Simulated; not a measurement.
# An O vacancy in rocksalt CdO, 63 atoms, charge +2, part 2 of 3

PAW. Earlier steps stand in the parts before.

## Step 4: The band

in.yaml

```yaml
crystal:
  lattice:
    - [9.381147, 0.000000, 0.000000]
    - [0.000000, 9.381147, 0.000000]
    - [0.000000, 0.000000, 9.381147]
  atoms:
    - { symbol: O, position: [0.249907, 0.000343, 0.000017] }
    - { symbol: O, position: [0.249829, 0.000287, 0.499917] }
    - { symbol: O, position: [0.250105, 0.500159, 0.999963] }
    - { symbol: O, position: [0.749885, 0.000222, 0.999887] }
    - { symbol: O, position: [0.749952, 0.000320, 0.499862] }
    - { symbol: O, position: [0.749834, 0.500401, 0.999842] }
    - { symbol: O, position: [0.749943, 0.500221, 0.499931] }
    - { symbol: O, position: [0.001406, 0.251838, 0.999747] }
    - { symbol: O, position: [0.006332, 0.256819, 0.499848] }
    - { symbol: O, position: [0.001794, 0.748742, 0.000045] }
    - { symbol: O, position: [0.006250, 0.743738, 0.499879] }
    - { symbol: O, position: [0.498312, 0.252029, 0.999912] }
    - { symbol: O, position: [0.493518, 0.256592, 0.499879] }
    - { symbol: O, position: [0.498254, 0.748845, 0.999954] }
    - { symbol: O, position: [0.493631, 0.744012, 0.500003] }
    - { symbol: O, position: [0.001540, 0.000235, 0.251601] }
    - { symbol: O, position: [0.001674, 0.000276, 0.748152] }
    - { symbol: O, position: [0.005987, 0.500179, 0.255965] }
    - { symbol: O, position: [0.006287, 0.500291, 0.743781] }
    - { symbol: O, position: [0.498036, 0.000302, 0.251571] }
    - { symbol: O, position: [0.498240, 0.000312, 0.748247] }
    - { symbol: O, position: [0.493687, 0.500308, 0.256238] }
    - { symbol: O, position: [0.493690, 0.500360, 0.743413] }
    - { symbol: O, position: [0.249857, 0.256811, 0.256266] }
    - { symbol: O, position: [0.249967, 0.256533, 0.743620] }
    - { symbol: O, position: [0.249952, 0.743761, 0.256385] }
    - { symbol: O, position: [0.249930, 0.743812, 0.743524] }
    - { symbol: O, position: [0.749846, 0.251887, 0.251518] }
    - { symbol: O, position: [0.749826, 0.251861, 0.748203] }
    - { symbol: O, position: [0.749905, 0.748786, 0.251545] }
    - { symbol: O, position: [0.750031, 0.748779, 0.748270] }
    - { symbol: Cd, position: [0.999304, 0.000337, 0.999890] }
    - { symbol: Cd, position: [0.999083, 0.000242, 0.499892] }
    - { symbol: Cd, position: [0.999113, 0.500254, 0.999894] }
    - { symbol: Cd, position: [0.991903, 0.500304, 0.499876] }
    - { symbol: Cd, position: [0.500534, 0.000328, 0.999893] }
    - { symbol: Cd, position: [0.500743, 0.000349, 0.499963] }
    - { symbol: Cd, position: [0.500780, 0.500405, 0.999957] }
    - { symbol: Cd, position: [0.507947, 0.500285, 0.499850] }
    - { symbol: Cd, position: [0.249885, 0.249428, 0.999895] }
    - { symbol: Cd, position: [0.249975, 0.242319, 0.499958] }
    - { symbol: Cd, position: [0.249981, 0.751109, 0.999949] }
    - { symbol: Cd, position: [0.249939, 0.758264, 0.499944] }
    - { symbol: Cd, position: [0.749910, 0.249720, 0.999889] }
    - { symbol: Cd, position: [0.749856, 0.249484, 0.499868] }
    - { symbol: Cd, position: [0.749947, 0.750936, 0.999935] }
    - { symbol: Cd, position: [0.749964, 0.751130, 0.499920] }
    - { symbol: Cd, position: [0.249844, 0.000286, 0.249115] }
    - { symbol: Cd, position: [0.249978, 0.000312, 0.750756] }
    - { symbol: Cd, position: [0.249873, 0.500293, 0.241944] }
    - { symbol: Cd, position: [0.249966, 0.500203, 0.757993] }
    - { symbol: Cd, position: [0.749861, 0.000321, 0.249299] }
    - { symbol: Cd, position: [0.749959, 0.000271, 0.750518] }
    - { symbol: Cd, position: [0.749842, 0.500273, 0.249041] }
    - { symbol: Cd, position: [0.750018, 0.500328, 0.750721] }
    - { symbol: Cd, position: [0.999614, 0.249967, 0.249619] }
    - { symbol: Cd, position: [0.999620, 0.250022, 0.750091] }
    - { symbol: Cd, position: [0.999638, 0.750499, 0.249674] }
    - { symbol: Cd, position: [0.999716, 0.750513, 0.750215] }
    - { symbol: Cd, position: [0.500114, 0.250045, 0.249618] }
    - { symbol: Cd, position: [0.500230, 0.250033, 0.750183] }
    - { symbol: Cd, position: [0.500204, 0.750615, 0.249692] }
    - { symbol: Cd, position: [0.500198, 0.750533, 0.750173] }
  symmetry: { detect: false }
kpoints:
  mp_grid: { grid: [1, 1, 1], shift: [0.25, 0.25, 0.25] }
hamiltonian:
  xc: pbesol
total_charge: 2
scf:
  occupations: { method: fermi_dirac, width: 0.01 }
neb:
  images: 5
  f_tol: 0.06
  max_iterations: 90
  relax_end_points: true
  final_atoms:
    - { symbol: O, position: [0.249907, 0.000343, 0.000017] }
    - { symbol: O, position: [0.249829, 0.000287, 0.499917] }
    - { symbol: O, position: [0.250105, 0.500159, 0.999963] }
    - { symbol: O, position: [0.749885, 0.000222, 0.999887] }
    - { symbol: O, position: [0.749952, 0.000320, 0.499862] }
    - { symbol: O, position: [0.749834, 0.500401, 0.999842] }
    - { symbol: O, position: [0.749943, 0.500221, 0.499931] }
    - { symbol: O, position: [0.001406, 0.251838, 0.999747] }
    - { symbol: O, position: [0.250000, 0.500000, 0.500000] }
    - { symbol: O, position: [0.001794, 0.748742, 0.000045] }
    - { symbol: O, position: [0.006250, 0.743738, 0.499879] }
    - { symbol: O, position: [0.498312, 0.252029, 0.999912] }
    - { symbol: O, position: [0.493518, 0.256592, 0.499879] }
    - { symbol: O, position: [0.498254, 0.748845, 0.999954] }
    - { symbol: O, position: [0.493631, 0.744012, 0.500003] }
    - { symbol: O, position: [0.001540, 0.000235, 0.251601] }
    - { symbol: O, position: [0.001674, 0.000276, 0.748152] }
    - { symbol: O, position: [0.005987, 0.500179, 0.255965] }
    - { symbol: O, position: [0.006287, 0.500291, 0.743781] }
    - { symbol: O, position: [0.498036, 0.000302, 0.251571] }
    - { symbol: O, position: [0.498240, 0.000312, 0.748247] }
    - { symbol: O, position: [0.493687, 0.500308, 0.256238] }
    - { symbol: O, position: [0.493690, 0.500360, 0.743413] }
    - { symbol: O, position: [0.249857, 0.256811, 0.256266] }
    - { symbol: O, position: [0.249967, 0.256533, 0.743620] }
    - { symbol: O, position: [0.249952, 0.743761, 0.256385] }
    - { symbol: O, position: [0.249930, 0.743812, 0.743524] }
    - { symbol: O, position: [0.749846, 0.251887, 0.251518] }
    - { symbol: O, position: [0.749826, 0.251861, 0.748203] }
    - { symbol: O, position: [0.749905, 0.748786, 0.251545] }
    - { symbol: O, position: [0.750031, 0.748779, 0.748270] }
    - { symbol: Cd, position: [0.999304, 0.000337, 0.999890] }
    - { symbol: Cd, position: [0.999083, 0.000242, 0.499892] }
    - { symbol: Cd, position: [0.999113, 0.500254, 0.999894] }
    - { symbol: Cd, position: [0.991903, 0.500304, 0.499876] }
    - { symbol: Cd, position: [0.500534, 0.000328, 0.999893] }
    - { symbol: Cd, position: [0.500743, 0.000349, 0.499963] }
    - { symbol: Cd, position: [0.500780, 0.500405, 0.999957] }
    - { symbol: Cd, position: [0.507947, 0.500285, 0.499850] }
    - { symbol: Cd, position: [0.249885, 0.249428, 0.999895] }
    - { symbol: Cd, position: [0.249975, 0.242319, 0.499958] }
    - { symbol: Cd, position: [0.249981, 0.751109, 0.999949] }
    - { symbol: Cd, position: [0.249939, 0.758264, 0.499944] }
    - { symbol: Cd, position: [0.749910, 0.249720, 0.999889] }
    - { symbol: Cd, position: [0.749856, 0.249484, 0.499868] }
    - { symbol: Cd, position: [0.749947, 0.750936, 0.999935] }
    - { symbol: Cd, position: [0.749964, 0.751130, 0.499920] }
    - { symbol: Cd, position: [0.249844, 0.000286, 0.249115] }
    - { symbol: Cd, position: [0.249978, 0.000312, 0.750756] }
    - { symbol: Cd, position: [0.249873, 0.500293, 0.241944] }
    - { symbol: Cd, position: [0.249966, 0.500203, 0.757993] }
    - { symbol: Cd, position: [0.749861, 0.000321, 0.249299] }
    - { symbol: Cd, position: [0.749959, 0.000271, 0.750518] }
    - { symbol: Cd, position: [0.749842, 0.500273, 0.249041] }
    - { symbol: Cd, position: [0.750018, 0.500328, 0.750721] }
    - { symbol: Cd, position: [0.999614, 0.249967, 0.249619] }
    - { symbol: Cd, position: [0.999620, 0.250022, 0.750091] }
    - { symbol: Cd, position: [0.999638, 0.750499, 0.249674] }
    - { symbol: Cd, position: [0.999716, 0.750513, 0.750215] }
    - { symbol: Cd, position: [0.500114, 0.250045, 0.249618] }
    - { symbol: Cd, position: [0.500230, 0.250033, 0.750183] }
    - { symbol: Cd, position: [0.500204, 0.750615, 0.249692] }
    - { symbol: Cd, position: [0.500198, 0.750533, 0.750173] }
```

Launch:

```bash
dft run in.yaml --threads 8 --pin off --max-ram 118750MiB --runs-dir r --events-out ev --progress --plain --backend cuda --devices 0,
```

The log of this run was not kept. Its report gave:

```
                           item            value
                    plane waves            16135
                       k points                1
                          bands              495
                      electrons              824
SCF iterations of the last step                6
               free energy (eV)     -279288.0717
        E at zero smearing (eV)     -279288.0717
              Fermi energy (eV)           12.845
           largest force (eV/Å)  0.030 on atom 9
```

It took 47 s on 1 × NVIDIA GB300 Max-Q with 8 threads of Arm Neoverse-V2, shared host; peak host memory 2.5 GiB.

Images of the final band:

| image | path (Å) | energy (eV) | O9: x | y | z (Å) |
| --- | --- | --- | --- | --- | --- |
| 0 | 0.00 | 0.000 | 0.058 | 2.408 | 4.690 |
| 1 | 0.66 | 0.292 | 0.391 | 2.743 | 4.804 |
| 2 | 1.32 | 1.008 | 0.776 | 3.127 | 5.049 |
| 3 | 1.98 | 1.277 | 1.195 | 3.545 | 5.252 |
| 4 | 2.62 | 0.978 | 1.593 | 3.944 | 5.021 |
| 5 | 3.26 | 0.274 | 1.962 | 4.314 | 4.787 |
| 6 | 3.90 | 0.000 | 2.284 | 4.633 | 4.690 |

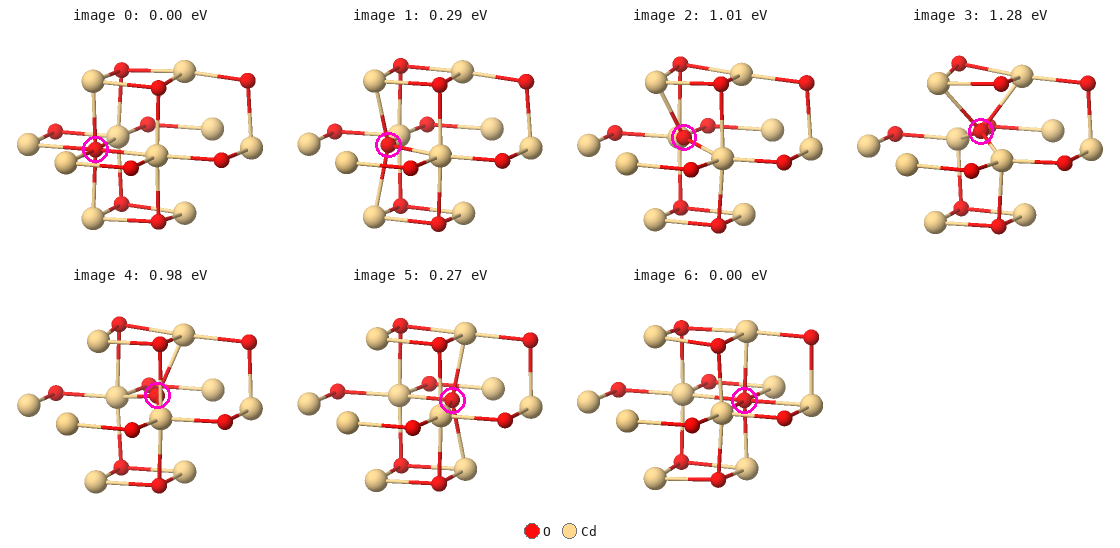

The atoms about the path in each image; O9 is ringed.

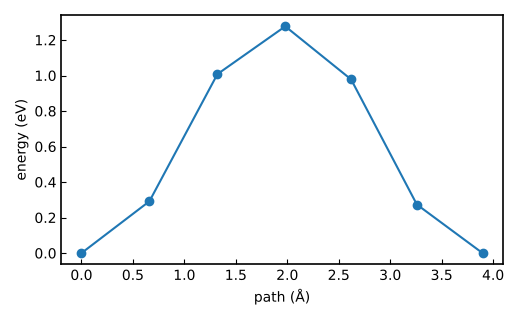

Energy along the path.

At the highest image the nearest atoms to O9 are Cd35 at 2.05 Å, Cd41 at 2.05 Å, Cd51 at 2.30 Å, Cd57 at 2.33 Å, O25 at 2.70 Å.

The barrier read from these images is 1.28 eV, at the single k point (¼, ¼, ¼) in a cell of 63 atoms; the order of the top was left open.

(Part 2 of 3 ends here.)
